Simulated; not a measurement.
# CdSe (F-43m): Se_i (6-fold void), q = −1, part 2 of 2

Wanted: the geometry of Se_i (6-fold void) at charge −1 in CdSe (F-43m), and the states that it brings. We take a cell of 54 host atoms with 1 Se put in.

Plane-wave PAW DFT, r2SCAN; relaxation and single points of a defect supercell at fixed charge in a uniform background.

So far: The structure; Relaxation, r2SCAN.

## Step 2: Relaxation, r2SCAN (continued)

Level of this step: plane-wave PAW DFT, r2SCAN; relaxation of all atoms of a defect supercell at fixed charge in a uniform background.

Relaxation path:

| step | energy less that of the first step (eV) | largest force component (eV/Å) |
| --- | --- | --- |
| 1 | 0.0000 | 2.9472 |
| 2 | -1.7578 | 0.9970 |
| 3 | -2.2896 | 0.3749 |
| 4 | -2.4235 | 0.2569 |
| 5 | -2.4861 | 0.1054 |
| 6 | -2.5213 | 0.2111 |
| 7 | -2.6386 | 0.8698 |
| 8 | -3.0111 | 0.9693 |
| 9 | -3.2930 | 0.5733 |
| 10 | -3.4108 | 0.1566 |
| 11 | -3.4776 | 0.1505 |
| 12 | -3.5110 | 0.1957 |
| 13 | -3.5550 | 0.1508 |
| 14 | -3.5617 | 0.0393 |
| 15 | -3.5622 | 0.0146 |

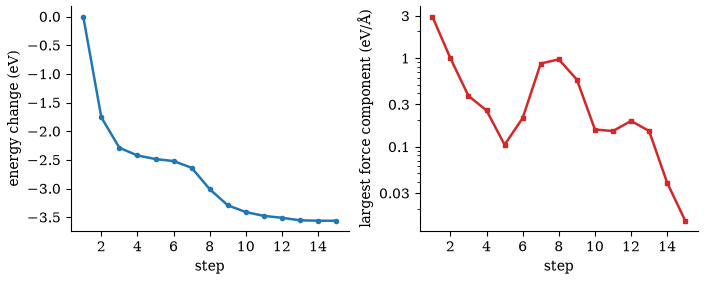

Energy and largest force along the relaxation.

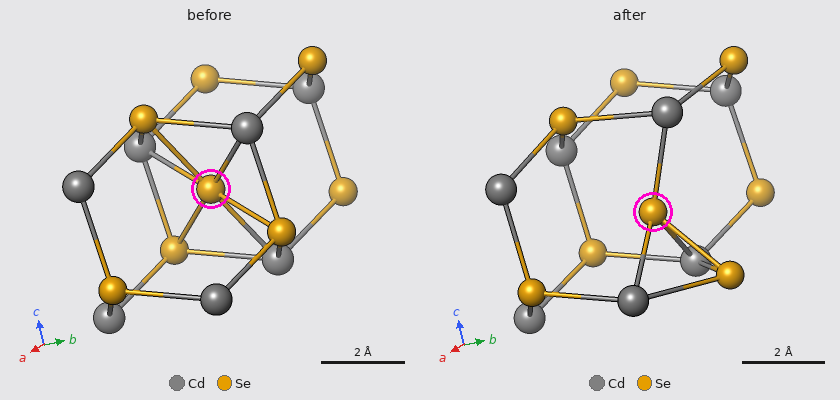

Before and after: the atoms that start within 5 Å of the centre. Se55, which moves most, is ringed if it is among them.

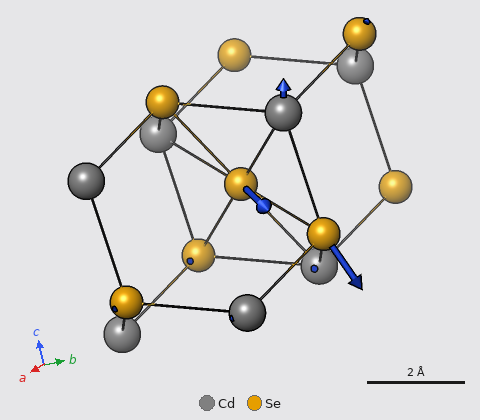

Displacements in the relaxation from the typed sites near the centre, scaled, the mean shift taken out; the longest in the cell stands for 1.44 Å.

The atoms that moved most (Å, from the sites as typed, ahead of the random displacement, the mean shift of all atoms taken out):

| atom | dx | dy | dz | length |
| --- | --- | --- | --- | --- |
| Se55 | 0.383 | 0.118 | 1.378 | 1.435 |
| Se48 | -0.388 | -0.861 | 0.819 | 1.250 |
| Cd43 | 0.384 | 0.189 | -0.196 | 0.471 |
| Cd53 | 0.378 | -0.145 | 0.124 | 0.423 |
| Se36 | 0.090 | -0.032 | -0.110 | 0.145 |
| Cd47 | -0.086 | -0.047 | -0.093 | 0.135 |
| Se26 | 0.090 | -0.048 | -0.086 | 0.133 |
| Se46 | -0.110 | -0.012 | -0.062 | 0.127 |

The largest force component ends at 0.0146 eV/Å, within the tolerance of 0.02 eV/Å. The energy fell by 3.56 eV, counted from the randomly displaced start.

Neighbours of Se55 at the end:

| atom | distance (Å) |
| --- | --- |
| Se48 | 2.466 |
| Cd43 | 2.579 |
| Cd11 | 2.838 |
| Cd47 | 2.846 |
| Se38 | 3.144 |
| Se6 | 3.658 |
| Se42 | 3.667 |
| Cd37 | 3.906 |
| Cd1 | 3.926 |

## Step 3: Levels and charges at this geometry

The relaxed structure is kept and the sampling changed to a 2×2×2 shifted mesh. This run also reports how far each state near the gap is spread, and the spin density at the nuclei.

The sampling is now a 2×2×2 shifted mesh.

qm1_M1.point/input.yaml

```yaml
crystal:
  checkpoint: "../qm1_M1.relax.run"
  host: checkpoint
total_charge: -1
basis:
  ecutwfc: 500
  xc_grid: 2
hamiltonian:
  xc: r2scan
kpoints:
  mp_grid: { grid: [2, 2, 2], shift: [0.5, 0.5, 0.5] }
magnetization:
  spin_polarized: true
  initial_magnetization: 1
  spin_locking: { lock_magnetization: hard }
scf:
  occupations: { method: fermi_dirac, width: 0.01 }
  max_iter: 100
output:
  forces: true
  eigenvalues: true
  charged_corrections:
    epsilon: 8.42
    static_epsilon: 12.2
    defect_position: [0.708333, 0.208333, 0.875]
  eigenstates: { localisation: true }
  populations: true
  efg: {}
checkpoint:
  read: "../qm1_M1.relax.run"
  write: "../qm1_M1.point.run"
  compress: false
  write_wavefunctions: false
  write_every: 100000
```

Command:

```
dft run input.yaml --threads 10 --pin off --max-ram 37683MiB --backend cuda --events-out ev --progress --plain --runs-dir out
```

Numbers of over 12 decimals in the logs are rounded to 6 here.

The log of the run:

```text
[...]
crystal.checkpoint: the structure is that of <dir>, a `relax` run, at its step 15: its result, under r2scan at a charge of -1 e; 55 atoms read, 0 with a starting moment; crystal.structure_sha256 for this input is
Cd: output.efg is read without spin–orbit coupling, which moves field gradients at and beside such atoms by some per cent and up to a factor of two; PAW files take it under magnetization.noncollinear and magnetization.spin_orbit
[...]
GPU FFT provider: cuFFT
GPU libraries: cuBLAS 13.8.2, cuFFT 12.4.0, cuSOLVER 12.3.4
Crystal: 55 atoms, lattice volume = 1557.952 Å³
Basis set: ecut = 500 eV, 39597 PW (Γ), exchange–correlation on 192×192×192 points (8 copies of the dense FFT grid, shifted against one another)
Bands: 594, of which v1, the nominal top of the filled ones, is band 495 counted from 1 (494 counted from 0)
Symmetry: 1 space group operations
[...]
k-points: 4 of 8 (time reversal used)
[...]
Stability of the state it starts from, as read at its close in the collinear treatment: not read, because the mixer in use, unlike msr1, does not test its closes by its own steps (another_mixer); its run was given moments
Starting moments: Σ|m| = 1 μB on 55 of 55 sites; this step starts from the density that it was given
[...]
GPU buffer pool allocated for 884736 grid points (all kernels)
[...]
SCF iter  11: F=-376658.821141 eV  HF=-376658.821141 eV  |F-HF|=5.97e-8  |Δ(HF+E_count)|=   2.76e-7  Δρ=8.16e-7 (↑7.52e-7 ↓8.16e-7)  dr2=3.10e-8  dr2_τ=2.40e-10  dr2_m=8.43e-10  M=1.000 μB ∫|m|=1.050 μB  ethr=1.00e-11  ⟨swp⟩=4.4  Hψ=15137  notcnv=0
SCF 1 converged in 11 iterations: F = -376658.821141 eV  dr2 = 3.10e-8
[...]
this state was not tested for a lower state beside it, because the mixer in use, unlike msr1, does not test its closes by its own steps (another_mixer; see scf.mixing.algorithm and scf.lower_state_search)
SCF converged after 11 iterations
Magnetization: 1.0000 μB (495.0000 up, 494.0000 down)
Absolute magnetization: 1.0324 μB (∫|ρ↑−ρ↓|, with the PAW one-centre terms)
[...]
Per-site moments (μB) at R_I (Å): [(0.00671664, 1.091992), (0.011907, 1.091861), (0.00697341, 1.090096), [... 52 left out ...]
Free energy (F): -376658.821141 eV
[...]
Internal energy: -376658.821140 eV  (E = F + TS)
E sigma→0 (E₀):  -376658.821140 eV
Entropy (-TS):   -0.000000 eV (-0.000 meV/atom)
Fermi energy:    8.977357 (↑ 9.468886, ↓ 8.041926) eV
[...]
--- Forces (eV/Å), atoms counted from 1 ---
  atom   1  Cd    -0.00618535    -0.06276993    -0.04907549
  atom   2  Se     0.03433200     0.03184062     0.03189427
  [... 22 atoms left out ...]
  atom  25  Cd    -0.02325959    -0.00362848    -0.01109384
  [... 4 atoms left out ...]
  atom  30  Se     0.01837845     0.00232759     0.00383568
  [... 6 atoms left out ...]
  atom  37  Cd     0.00864870     0.01662130     0.02228814
  atom  38  Se     0.08331479     0.09881158    -0.06799698
  [... 3 atoms left out ...]
  atom  42  Se     0.02803425     0.02644415     0.01886190
  atom  43  Cd    -0.07487090     0.00366430    -0.04022630
  [... 3 atoms left out ...]
  atom  47  Cd     0.00417391     0.01776725     0.01498597
  atom  48  Se    -0.05383465     0.14689213    -0.15525593
  [... 6 atoms left out ...]
  atom  55  Se    -0.05606328    -0.15620312     0.15212730
  max |Σ_I F_I| component: 1.83e-3 eV/Å
--- PAW observables at the nuclei: V_zz in 10²¹ V/m², potentials from the cell's mean, atoms counted from 1 ---
  atom   1  Cd V_zz =    -1.247333   η = 0.6497   by run symmetry: allowed
            electrostatic potential = -7703.883236 V   contact ρ = 1035223.082621 e/Å³   contact ρ_s (e/Å³): all electrons +1.912506, valence +1.898658
  [... 46 lines on atoms farther from the defect left out ...]
  atom  25  Cd V_zz =    -0.814740   η = 0.8222   by run symmetry: allowed
[...]
atom  30  Se V_zz =    -0.856858   η = 0.4735   by run symmetry: allowed
[...]
atom  37  Cd V_zz =    -1.627970   η = 0.1997   by run symmetry: allowed
[...]
atom  38  Se V_zz =    +4.117712   η = 0.9735   by run symmetry: allowed
[...]
atom  42  Se V_zz =    -3.916374   η = 0.3759   by run symmetry: allowed
[...]
atom  43  Cd V_zz =   +11.231876   η = 0.1682   by run symmetry: allowed
[...]
atom  47  Cd V_zz =    +5.830637   η = 0.4403   by run symmetry: allowed
[...]
atom  48  Se V_zz =   +49.762477   η = 0.1317   by run symmetry: allowed
[...]
atom  55  Se V_zz =   +50.256321   η = 0.1334   by run symmetry: allowed
[...]
--- Charged-cell corrections in eV (Makov–Payne, q = -1.000 e, ε = 8.420 of the electrons, 12.200 with the ions) ---
[...]
E_corr1          = +0.213042  (monopole, q²α_M/2εL)
  F Makov-Payne    = n/a  (the rows are of the electrons' constant alone; dft place-levels tells what screens the charge)
[...]
--- Band table (eV; the first three rows and the last of 8) ---
[...]
[... further k-points left out ...]
--- Löwdin populations: 55 sites ---
  site symbol       q [e]    m [muB]
     0     Cd     18.7541     0.0217
     1     Se     17.0976     0.0135
  [... 22 atoms left out ...]
    24     Cd     18.7534     0.0223
  [... 4 atoms left out ...]
    29     Se     17.0888     0.0133
  [... 6 atoms left out ...]
    36     Cd     18.7534     0.0209
    37     Se     17.0663     0.0098
  [... 3 atoms left out ...]
    41     Se     17.0810     0.0129
    42     Cd     18.7552     0.0176
  [... 3 atoms left out ...]
    46     Cd     18.7281     0.0165
    47     Se     16.6766     0.0258
  [... 6 atoms left out ...]
    54     Se     16.6756     0.0258
  spilling = 0.004966 (of n_electrons = 989.000000)
```

Run time: 30 s. Hardware: 1 × NVIDIA H100 80GB HBM3 with 10 threads of AMD EPYC 7R13 (Zen 3), shared host; peak memory 5.6 GiB; 3.7 min of CPU time.

In the SCF lines HF is the Harris–Foulkes energy and dr2 the Hartree energy of the density residual, in eV; the loop may stop once dr2 is under the threshold and the program's other checks hold. Hψ counts applications of the Hamiltonian.

Under r2SCAN at a 2×2×2 shifted mesh the largest force component on this structure is 0.16 eV/Å, so it isn't at rest in these settings.

From eigenstates.tsv, first k-point; energies on the run's zero. The participation number counts the atoms that a state is spread over, of 55; bands count from 0.

| spin | band | energy (eV) | occupation | participation | largest share on | share |
| --- | --- | --- | --- | --- | --- | --- |
| down | 488 | 6.560 | 1.00 | 34.2 | Se14 | 0.05 |
| down | 489 | 6.611 | 1.00 | 39.0 | Se22 | 0.04 |
| down | 490 | 6.885 | 1.00 | 35.1 | Se8 | 0.05 |
| down | 491 | 6.941 | 1.00 | 38.4 | Se22 | 0.04 |
| down | 492 | 7.083 | 1.00 | 7.6 | Se48 | 0.24 |
| down | 493 | 7.370 | 1.00 | 4.9 | Se55 | 0.31 |
| down | 494 | 8.611 | 0.00 | 52.7 | Cd17 | 0.02 |
| down | 495 | 9.713 | 0.00 | 45.0 | Cd49 | 0.03 |
| down | 496 | 9.940 | 0.00 | 40.1 | Cd31 | 0.06 |
| down | 497 | 10.028 | 0.00 | 38.9 | Se38 | 0.04 |
| down | 498 | 10.075 | 0.00 | 37.3 | Cd21 | 0.07 |
| up | 489 | 6.597 | 1.00 | 39.0 | Se22 | 0.04 |
| up | 490 | 6.872 | 1.00 | 35.1 | Se8 | 0.05 |
| up | 491 | 6.927 | 1.00 | 38.4 | Se22 | 0.04 |
| up | 492 | 7.066 | 1.00 | 7.6 | Se48 | 0.24 |
| up | 493 | 7.355 | 1.00 | 4.9 | Se55 | 0.31 |
| up | 494 | 8.579 | 1.00 | 52.8 | Cd17 | 0.02 |
| up | 495 | 9.684 | 0.00 | 45.2 | Cd49 | 0.03 |
| up | 496 | 9.914 | 0.00 | 40.2 | Cd31 | 0.06 |
| up | 497 | 9.993 | 0.00 | 38.3 | Se38 | 0.04 |
| up | 498 | 10.044 | 0.00 | 37.4 | Cd21 | 0.07 |
| up | 499 | 10.063 | 0.00 | 38.2 | Cd3 | 0.06 |

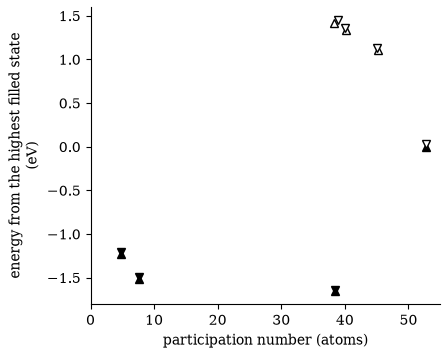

States next to the filling edge at the first k-point: energy against spread. Filled marks are occupied, open marks empty; triangles up and down are the spins.

Löwdin populations of the atoms near the centre, and their excess over far atoms of the same element, which can also hold differences between inequivalent host sites (the log counts sites from 0):

| atom | distance from the centre (Å) | electrons | excess |
| --- | --- | --- | --- |
| Se55 | 1.43 | 16.676 | -0.419 |
| Cd37 | 2.54 | 18.753 | -0.002 |
| Se38 | 2.58 | 17.066 | -0.028 |
| Cd47 | 2.58 | 18.728 | -0.027 |
| Se42 | 2.66 | 17.081 | -0.014 |
| Cd43 | 2.90 | 18.755 | 0.000 |
| Se48 | 3.54 | 16.677 | -0.418 |
| Se30 | 3.97 | 17.089 | -0.006 |

The atoms' spheres hold 0.50 of the 1 μB, none over 0.02 μB.

Contact couplings A = (2/3) μ0 ge μB gN μN ρs / (2S h), for each element's most abundant magnetic isotope:

| atom | isotope | distance from the centre (Å) | contact spin density (e/Å³) | A (MHz) |
| --- | --- | --- | --- | --- |
| Cd39 | 111Cd | 5.03 | 2.67 | -376.6 |
| Cd33 | 111Cd | 8.46 | 2.06 | -290.0 |
| Cd19 | 111Cd | 5.91 | 2.05 | -289.8 |
| Cd21 | 111Cd | 5.91 | 2.04 | -288.1 |
| Cd3 | 111Cd | 7.31 | 2.03 | -285.7 |
| Cd31 | 111Cd | 5.98 | 1.98 | -280.0 |
| Cd35 | 111Cd | 5.86 | 1.97 | -277.9 |
| Cd25 | 111Cd | 3.97 | 1.97 | -277.9 |
| Cd17 | 111Cd | 7.28 | 1.92 | -271.0 |
| Cd7 | 111Cd | 5.87 | 1.92 | -270.8 |

## Step 4: Outcome

```json
{
  "charge": "−1",
  "total moment": "1.00 μB, locked in the input",
  "energy gained in the first finished relaxation of this state as set up": "3.56 eV, from the start as set up",
  "largest displacement from the places given at the start": "1.44 Å",
  "neighbours of Se55": "Se 2.47, Cd 2.58, Cd 2.84, Cd 2.85, Se 3.14, Se 3.66, Se 3.67 Å",
  "states at the filling edge": "highest filled above lowest empty"
}
```

In words: At charge −1 the cell relaxes by 3.56 eV from its start (a figure that depends in part on that start) in its first finished relaxation; after the last one (r2SCAN) atoms stand up to 1.44 Å from the places given at the start. The energy fell by 3.562 eV from the randomly displaced start; against the sites as typed, Se55 ends farthest off, by 1.44 Å, once the mean shift is taken out. Se55 ends 1.43 Å from where it was put, so the defect's name tells the start alone. Under r2SCAN at a 2×2×2 shifted mesh, the highest filled level lies above the lowest empty one, over k-points or spin channels, under a smearing of 0.01 eV. Under r2SCAN the spin or a carrier reads as spread out; as far as it is, those hyperfine couplings shrink as the cell grows and aren't those of a centre alone. Limits: r2SCAN makes the gap too small and tends to spread out bound carriers; spin–orbit coupling, which can matter with heavy atoms, is left out; force components of up to 0.16 eV/Å remain in a run at the final settings.

[Logs are printed without paths, hosts, clocks, repeated set-up lines and the standing remarks that a program may print on its own settings, such as how far it seeks lower states.]

[Hosts, paths, dates, database ids (printed as entryN), source tags and the programs' standing remarks are cut or masked in the printed files.]

[A defect's name tells the site on which it was built; relaxed atoms can leave that site.]

[For some hosts the program warned that the k-mesh of the response run may be too coarse for force constants and the static dielectric constant; such warnings are not shown here.]
